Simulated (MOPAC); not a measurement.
# CH5Cl2FNSi2 (SMILES CN([SiH]Cl)[SiH](F)Cl) at PM7

Aim: the vertical ionisation energy of CH5Cl2FNSi2 at PM7, from 2 runs. 

The results are computed with MOPAC 23.2.5.

4 further runs of the same task are left out: 4 set aside as unsound or not needed.

## (1) Starting point

CH5Cl2FNSi2: 12 atoms, total charge 0, spin state doublet. As SMILES, `CN([SiH]Cl)[SiH](F)Cl`. The shape was relaxed beforehand at PM7. This is one conformer, not always the lowest.

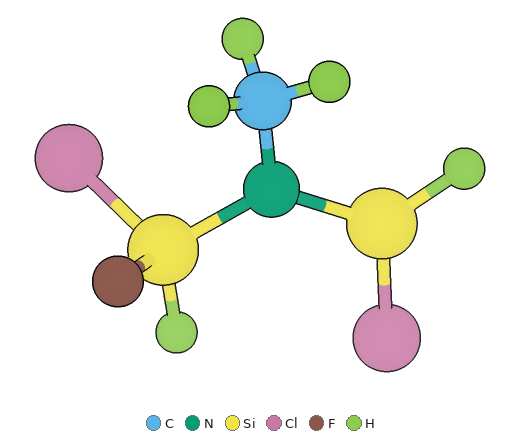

Viewed from a chosen angle; carbon blue, nitrogen teal, silicon yellow, chlorine pink, fluorine brown, hydrogen green.

## (2) The harmonic vibrations at PM7

Contents of input.mop:

```
DOUBLET UHF THERMO(200,600,200) FORCE PM7 AUX(PRECISION=9) THREADS=1
CH5Cl2FNSi2, PM7
CN([SiH]Cl)[SiH](F)Cl
C      1.094730 1    -0.790525 1     0.795252 1
N     -0.028800 1    -0.207389 1     0.009464 1
Si    -1.273140 1    -1.243842 1    -0.625970 1
Cl    -2.679821 1    -0.404430 1    -1.736316 1
Si     0.062012 1     1.550870 1    -0.247566 1
F      0.032432 1     2.283306 1     1.141113 1
Cl     1.861797 1     2.009706 1    -1.037511 1
H      0.821366 1    -1.747889 1     1.287521 1
H      1.437391 1    -0.138985 1     1.629038 1
H      1.980460 1    -1.000836 1     0.153567 1
H     -1.236808 1    -2.650112 1    -0.328494 1
H     -1.027165 1     2.040469 1    -1.103514 1
```

Started as:

```bash
mopac input.mop
```

input.out:

```text
MOPAC v23.2.5
PM7 CALCULATION RESULTS
[...]
           Empirical Formula: C H5 N Si2 Cl2 F  =    12 atoms
      MOLECULAR POINT GROUP   :   C1
[...]
 DIPOLE           X         Y         Z       TOTAL
 POINT-CHG.    -1.241     2.123    -0.762     2.575
 HYBRID        -0.724    -0.997     0.694     1.414
 SUM           -1.966     1.126    -0.069     2.267
          GRADIENT NORM =   0.11597
[...]
          ZERO POINT ENERGY      40.056 KCAL/MOL
[...]
 FREQUENCY            20.41         C  1 -- Si 5         +17.0% (999.0%)      1.0%
[...]
 FREQUENCY            53.97         C  1 -- H  9         +19.0% (814.0%)     82.2%
[...]
 FREQUENCY          2371.48         Si 3 -- H 11         +99.2% (100.0%)    100.0%
[...]
 FREQUENCY          2616.07         C  1 -- H  9         +63.5% ( 83.0%)     99.3%
[...]
 FREQUENCY          2621.67         C  1 -- H 10         +60.7% ( 81.0%)     99.0%
[...]
 FREQUENCY          2733.31         C  1 -- H  8         +37.7% ( 59.0%)     96.5%
[...]
   TEMP. (K)   PARTITION FUNCTION   H.O.F.    ENTHALPY  HEAT CAPACITY ENTROPY
                                   KCAL/MOL   CAL/MOLE    CAL/K/MOL  CAL/K/MOL
 298.00  VIB.     0.9373D+04                  4772.3751    27.3946    34.1889
         ROT.     0.9809D+06                   888.2803     2.9808    30.3968
         INT.     0.9195D+10                  5660.6554    30.3754    64.5857
         TRA.     0.2279D+28                  1480.4672     4.9680    41.4200
         TOT.                     -189.462    7141.1226    35.3434   106.0057
 200.00  VIB.     0.5741D+03                  2396.7524    20.9045    24.6081
         ROT.     0.5393D+06                   596.1613     2.9808    29.2081
[...]
           FORCE CONSTANT IN CARTESIAN COORDINATES (Millidynes/A)
    ATOM   CHEMICAL       X               Y               Z
   NUMBER   SYMBOL  FORCE CONSTANT  FORCE CONSTANT  FORCE CONSTANT
      1       C        6.541064        6.208483        5.797542
      2       N        7.213314        6.909391        0.910591
      3      Si        5.621476        6.056650        0.414779
      4      Cl        3.472858        0.216373        0.043349
      5      Si        5.482299        5.616973        5.530947
      6       F        0.740145        1.779224        3.823138
      7      Cl        0.605079        1.019022        2.058223
      8       H        1.394167        2.891357        1.067044
      9       H        1.428225        2.427409        1.491487
     10       H        1.345561        0.586875        3.412079
[...]
 * JOB ENDED NORMALLY *
[...]
```

Run time: 0.96 s. Hardware: 1 thread of Arm Neoverse V2, shared host.

## (3) The singlet cation: the energy at PM7

Contents of mol.mop:

```
PM7 1SCF DISP CHARGE=1 THREADS=1 AUX(PRECISION=6)
energy of CH5Cl2FNSi2

C      1.094730 1    -0.790525 1     0.795252 1
N     -0.028800 1    -0.207389 1     0.009464 1
Si    -1.273140 1    -1.243842 1    -0.625970 1
Cl    -2.679821 1    -0.404430 1    -1.736316 1
Si     0.062012 1     1.550870 1    -0.247566 1
F      0.032432 1     2.283306 1     1.141113 1
Cl     1.861797 1     2.009706 1    -1.037511 1
H      0.821366 1    -1.747889 1     1.287521 1
H      1.437391 1    -0.138985 1     1.629038 1
H      1.980460 1    -1.000836 1     0.153567 1
H     -1.236808 1    -2.650112 1    -0.328494 1
H     -1.027165 1     2.040469 1    -1.103514 1
```

Started as:

```bash
mopac mol.mop
```

mol.out, cut to the lines that bear on the results:

```text
MOPAC v23.2.5
PM7 CALCULATION RESULTS
[...]
           Empirical Formula: C H5 N Si2 Cl2 F  =    12 atoms
      MOLECULAR POINT GROUP   :   C1
[...]
     SCF FIELD WAS ACHIEVED
[...]
                              SUM =          3.29175 KCAL/MOL = FINAL HEAT OF FORMATION
          TOTAL ENERGY            =      -1576.03194 EV
          ELECTRONIC ENERGY       =      -5237.68998 EV
          CORE-CORE REPULSION     =       3661.65804 EV
          COSMO AREA              =        176.26 SQUARE ANGSTROMS
          COSMO VOLUME            =        185.30 CUBIC ANGSTROMS
          IONIZATION POTENTIAL    =         15.392721 EV
          HOMO LUMO ENERGIES (EV) =        -15.393 -7.680
          NO. OF FILLED LEVELS    =         21
          MOLECULAR WEIGHT        =        177.1326         POINT GROUP:  C1
[...]
                             CARTESIAN COORDINATES
   1    C        1.094730000    -0.790525000     0.795252000
   2    N       -0.028800000    -0.207389000     0.009464000
   3   Si       -1.273140000    -1.243842000    -0.625970000
[...]
              NET ATOMIC CHARGES AND DIPOLE CONTRIBUTIONS
  ATOM NO.   TYPE          CHARGE      No. of ELECS.   s-Pop       p-Pop       d-Pop
    1          C          -0.258041        4.2580     1.05776     3.20028
    2          N          -0.407278        5.4073     1.55186     3.85542
    3         Si           0.506134        3.4939     0.90683     2.38862     0.19841
    4         Cl           0.105496        6.8945     1.98053     4.91085     0.00312
    5         Si           0.468274        3.5317     0.82951     2.41343     0.28879
    6          F          -0.261238        7.2612     1.92185     5.33939
    7         Cl          -0.029354        7.0294     1.98089     5.04413     0.00434
    8          H           0.179091        0.8209     0.82091
    9          H           0.200638        0.7994     0.79936
   10          H           0.194504        0.8055     0.80550
   11          H           0.154769        0.8452     0.84523
   12          H           0.147005        0.8530     0.85299
 DIPOLE           X         Y         Z       TOTAL
 POINT-CHG.    -2.327    -7.127    -1.014     7.565
 HYBRID         0.385     0.095     1.229     1.291
 SUM           -1.942    -7.032     0.215     7.298
[...]
 * JOB ENDED NORMALLY *
[...]
```

Wall time 0.04 s (1 thread of Arm Neoverse V2, shared host).

## (4) Outcome

At PM7:

```
                                          quantity            value
                     run 2, PM7: heat of formation  -189.5 kcal/mol
            run 2, PM7: lowest harmonic wavenumber          20 cm⁻¹
           run 2, PM7: highest harmonic wavenumber        2733 cm⁻¹
                     run 2, PM7: zero-point energy     167.6 kJ/mol
                      singlet cation: total energy     -57.91811 Eh
                       singlet cation: HOMO energy        -15.39 eV
                       singlet cation: LUMO energy         -7.68 eV
                     singlet cation: HOMO–LUMO gap          7.71 eV
                 singlet cation: dispersion energy     -4.10 kJ/mol
                 singlet cation: heat of formation     3.3 kcal/mol
vertical ionisation energy (to the singlet cation)         8.359 eV
```

**Reading.** The vertical ionisation energy comes to 8.36 eV (193 kcal/mol). Only the singlet of the ionised species was computed; a triplet could lie lower. All 30 modes (run 2, PM7) are real, though the softest (20 cm⁻¹) is within numerical noise.
